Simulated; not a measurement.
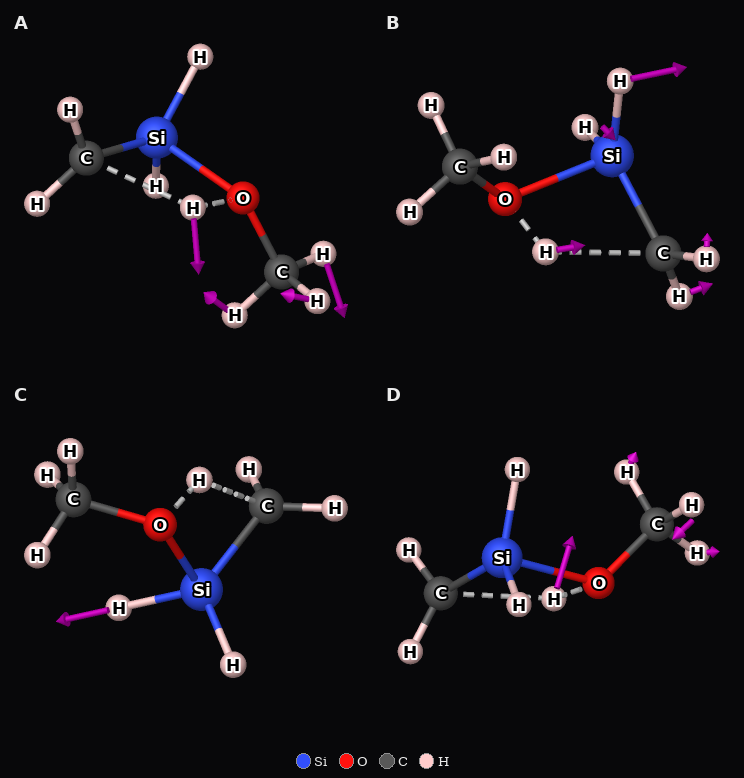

4 normal modes of one molecule or complex, as arrows. Broken sticks mark bonds that form or break. Harmonic vibrations computed with RKS PBE0-D4/def2-TZVP at a stationary point of the same level. It is a saddle point of order 1.

> Match the panels to the wavenumbers 752 cm⁻¹, 1128 cm⁻¹, 1289 cm⁻¹, 2210 cm⁻¹.

A: 1128 cm⁻¹
B: 752 cm⁻¹
C: 2210 cm⁻¹
D: 1289 cm⁻¹

Cost: the PBE0-D4/def2-TZVP vibrational analysis behind this (12 atoms in its input) took 99 s of wall time on 4 threads of Arm Neoverse V2. The host was shared, so the time is rough. The program was a development build.
